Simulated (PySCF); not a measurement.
Geometry relaxation of BH2F5

System: BH2F5, SMILES FB(F)F.F.F.
Method: PBE0-D3(BJ)/def2-SVPD geometry optimisation, gas phase (PySCF 2.14.0).

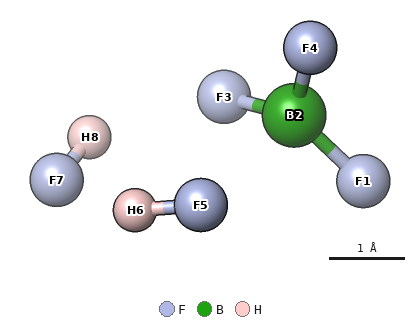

Figure 1. The structure as given in the input (ball-and-stick view, seen at a tilt; atoms are numbered from 1 in the order of the input).

The input
```
{"job": {"xc": "PBE0", "basis": "def2-SVPD", "d3": "d3bj", "grid": 2, "kind": "geom", "shake": 0.01}, "charge": 0, "multiplicity": 1, "parts": [{"atoms": "0-3", "charge": 0, "multiplicity": 1}, {"atoms": "4-5", "charge": 0, "multiplicity": 1}, {"atoms": "6-7", "charge": 0, "multiplicity": 1}]}
F      0.292274    -1.352240    -0.565656
B     -0.042563    -0.178570    -0.047757
F      0.432198     0.919387    -0.634663
F     -0.399528    -0.075023     1.188993
F     -1.848485     0.067973    -0.953315
H     -1.926330     0.851766    -1.505486
F     -1.197306     2.177709    -2.146078
H     -0.307867     2.214384    -1.825142
```

The first line tells a small driver script what to run in PySCF; the rest is the geometry in Å.

Run on 1 CPU thread, shared host.

Launch command:
```bash
OMP_NUM_THREADS=1 python <driver script> task.json out
```

The program's output
```
step   0  E = -524.58902379  max force = 0.023104
step   1  E = -524.59229080  max force = 0.004762
step   2  E = -524.59107504  max force = 0.009175
step   3  E = -524.59294780  max force = 0.005662
step   4  E = -524.59026336  max force = 0.020399
step   5  E = -524.59265758  max force = 0.007930
step   6  E = -524.59315298  max force = 0.002675
step   7  E = -524.59316770  max force = 0.001823
step   8  E = -524.59320440  max force = 0.000361
step   9  E = -524.59320732  max force = 0.000268
optimisation converged
```

Trajectory as extended XYZ (Å, eV, eV/Å), 10 frames, from step=0 to step=9
```
8
Properties=species:S:1:pos:R:3:forces:R:3 step=0 energy=-14274.79443
F     0.2923   -1.3522   -0.5657   -0.2368   0.1815   0.0364
B    -0.0426   -0.1786   -0.0478    0.4906  -0.5457  -0.9063
F     0.4322    0.9194   -0.6347    0.5832   0.5966  -0.3422
F    -0.3995   -0.0750    1.1890   -0.5849  -0.0574   1.1880
F    -1.8485    0.0680   -0.9533   -0.4415   0.3695  -0.3938
H    -1.9263    0.8518   -1.5055    0.4733  -0.6296   0.5793
F    -1.1973    2.1777   -2.1461    0.5746   0.3601  -0.0134
H    -0.3079    2.2144   -1.8251   -0.8585  -0.2750  -0.1482
8
Properties=species:S:1:pos:R:3:forces:R:3 step=1 energy=-14274.88333
F     0.2522   -1.3199   -0.5962    0.0116  -0.0518  -0.0562
B    -0.0193   -0.1576   -0.0522   -0.0490  -0.0542   0.0922
F     0.4891    0.9508   -0.6351    0.0005   0.0506   0.0044
F    -0.4480   -0.0686    1.1865    0.0095   0.0441  -0.0361
F    -1.8973    0.0971   -0.9712    0.1195   0.0020   0.0366
H    -1.8164    0.8697   -1.5026   -0.2371   0.0763  -0.1389
F    -1.1652    2.2610   -2.2108   -0.0105  -0.2449   0.1728
H    -0.3968    2.0384   -1.7265    0.1555   0.1780  -0.0749
8
Properties=species:S:1:pos:R:3:forces:R:3 step=2 energy=-14274.85025
F     0.2465   -1.3236   -0.5998    0.0459  -0.0685   0.0037
B    -0.0218   -0.1619   -0.0502   -0.1539   0.2774  -0.2246
F     0.4802    0.9519   -0.6302    0.3398  -0.0756   0.1784
F    -0.4535   -0.0709    1.1868    0.0149  -0.0310   0.0680
F    -1.8413    0.1256   -0.9738   -0.4269  -0.4718   0.1607
H    -1.9208    0.8733   -1.5421    0.3402   0.0899   0.0816
F    -1.1769    2.1564   -2.1398   -0.0186   0.4632  -0.3306
H    -0.3254    2.1155   -1.7572   -0.1415  -0.1837   0.0627
8
Properties=species:S:1:pos:R:3:forces:R:3 step=3 energy=-14274.90121
F     0.2573   -1.3097   -0.6039   -0.1245  -0.1240  -0.0301
B    -0.0320   -0.1516   -0.0554    0.2911   0.0085  -0.0085
F     0.5249    0.9451   -0.6165   -0.1215   0.1096  -0.0051
F    -0.4470   -0.0668    1.1882   -0.1256   0.0182  -0.0162
F    -1.8884    0.0954   -0.9721    0.0162  -0.0485   0.0555
H    -1.8863    0.8644   -1.5204    0.0964   0.0259   0.0269
F    -1.1731    2.2017   -2.1696    0.0024   0.0575  -0.0322
H    -0.3425    2.0986   -1.7536   -0.0344  -0.0473   0.0097
8
Properties=species:S:1:pos:R:3:forces:R:3 step=4 energy=-14274.82816
F     0.2114   -1.3365   -0.6078    0.5091   0.4334  -0.0191
B     0.0454   -0.1558   -0.0524   -1.0490  -0.0465   0.0975
F     0.4997    0.9883   -0.6119    0.3057  -0.5002  -0.0258
F    -0.4770   -0.0615    1.1503    0.4039  -0.0005   0.1476
F    -1.9110    0.0759   -0.9625    0.0342   0.3872  -0.3222
H    -1.8294    0.8567   -1.4903   -0.2580  -0.2199   0.0727
F    -1.1670    2.2515   -2.2000    0.0491  -0.1835   0.1307
H    -0.3710    2.0671   -1.7459    0.0049   0.1301  -0.0814
8
Properties=species:S:1:pos:R:3:forces:R:3 step=5 energy=-14274.89331
F     0.2322   -1.3306   -0.6013    0.2059   0.2693  -0.0790
B     0.0073   -0.1540   -0.0588   -0.4078  -0.0233   0.1475
F     0.5102    0.9737   -0.6100    0.1121  -0.3016  -0.0615
F    -0.4591   -0.0648    1.1669    0.1240   0.0085   0.0732
F    -1.8962    0.0873   -0.9673    0.0164   0.1599  -0.1436
H    -1.8637    0.8619   -1.5086   -0.0462  -0.0962   0.0625
F    -1.1713    2.2209   -2.1814    0.0245  -0.0411   0.0286
H    -0.3528    2.0864   -1.7506   -0.0289   0.0243  -0.0277
8
Properties=species:S:1:pos:R:3:forces:R:3 step=6 energy=-14274.90679
F     0.2428   -1.3162   -0.6092    0.0462   0.0080   0.0418
B    -0.0112   -0.1550   -0.0499   -0.1376  -0.0071  -0.0400
F     0.5115    0.9530   -0.6196    0.0331  -0.0177   0.0464
F    -0.4603   -0.0662    1.1822    0.0722  -0.0038  -0.0298
F    -1.8908    0.0911   -0.9703   -0.0018   0.0416  -0.0258
H    -1.8636    0.8653   -1.5095   -0.0148  -0.0068   0.0018
F    -1.1724    2.2183   -2.1805    0.0014  -0.0231   0.0188
H    -0.3533    2.0861   -1.7510    0.0013   0.0089  -0.0132
8
Properties=species:S:1:pos:R:3:forces:R:3 step=7 energy=-14274.90719
F     0.2503   -1.3193   -0.6038   -0.0470  -0.0314  -0.0484
B    -0.0267   -0.1573   -0.0573    0.0937   0.0064   0.0475
F     0.5144    0.9487   -0.6136   -0.0287   0.0378  -0.0551
F    -0.4556   -0.0701    1.1810   -0.0692  -0.0047   0.0344
F    -1.8894    0.0991   -0.9708    0.0266  -0.0733   0.0516
H    -1.8663    0.8706   -1.5133    0.0228   0.0586  -0.0221
F    -1.1753    2.2095   -2.1735   -0.0091   0.0179  -0.0196
H    -0.3489    2.0885   -1.7551    0.0109  -0.0113   0.0118
8
Properties=species:S:1:pos:R:3:forces:R:3 step=8 energy=-14274.90819
F     0.2428   -1.3188   -0.6074   -0.0026  -0.0139  -0.0086
B    -0.0251   -0.1571   -0.0551   -0.0082  -0.0043   0.0001
F     0.5092    0.9501   -0.6161    0.0079   0.0175  -0.0094
F    -0.4603   -0.0705    1.1816   -0.0104  -0.0022   0.0117
F    -1.8853    0.0958   -0.9706    0.0027  -0.0118   0.0129
H    -1.8623    0.8709   -1.5093    0.0080   0.0186  -0.0081
F    -1.1738    2.2138   -2.1771   -0.0065  -0.0030   0.0007
H    -0.3506    2.0863   -1.7540    0.0091  -0.0009   0.0008
8
Properties=species:S:1:pos:R:3:forces:R:3 step=9 energy=-14274.90827
F     0.2394   -1.3190   -0.6099   -0.0009  -0.0093  -0.0026
B    -0.0286   -0.1576   -0.0565   -0.0138  -0.0085  -0.0043
F     0.5080    0.9497   -0.6163    0.0067   0.0132  -0.0023
F    -0.4640   -0.0721    1.1805   -0.0020  -0.0009   0.0058
F    -1.8842    0.0968   -0.9696    0.0035  -0.0050   0.0078
H    -1.8584    0.8726   -1.5079    0.0028   0.0118  -0.0046
F    -1.1741    2.2126   -2.1759   -0.0023  -0.0009  -0.0004
H    -0.3494    2.0861   -1.7551    0.0059  -0.0005   0.0007
```

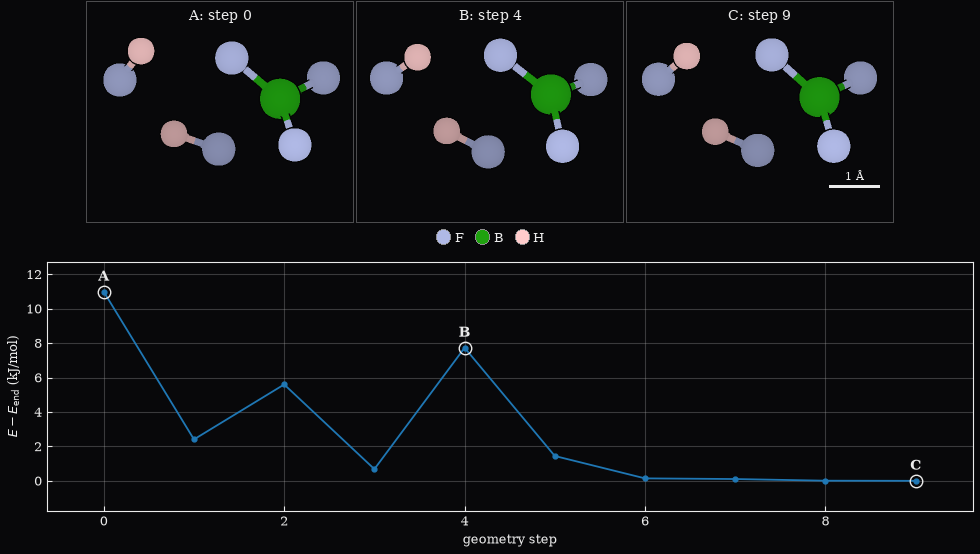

Figure 2. Frames of the relaxation (ball-and-stick view, seen at a tilt) above the curves, on which the letters mark them (steps are counted from 0).

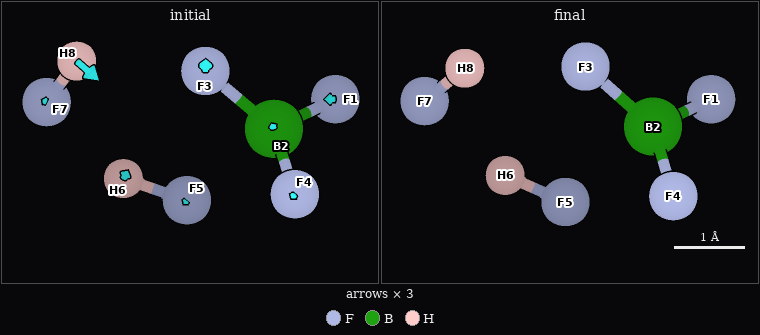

Figure 3. Before (left) and after (right) the relaxation, at one scale (ball-and-stick view, seen at a tilt). The teal arrows give the displacements, magnified 3 times. H8 moves most after the best rigid fit: 0.16 Å. By element the largest moves are H 0.16 Å, F 0.08 Å, B 0.04 Å. Distances before and after: B2–F4 1.291 → 1.314 Å, B2–F3 1.332 → 1.352 Å, F5–H6 0.962 → 0.945 Å, F7–H8 0.946 → 0.934 Å. Over 9 geometry steps the energy falls by 11.0 kJ/mol. Largest force component: 1.2 eV/Å at the start, 0.014 eV/Å at the end. (Atoms are counted from 1 in the order of the input.)

Key numbers

- outcome: converged
- total energy: −524.593207 hartree
- dipole moment: 1.71 D
- point group: Cs
- wall time: 74 s
- peak memory: 0.69 GiB

Hardware: one thread of Arm Neoverse V1. The machine was shared with other jobs.
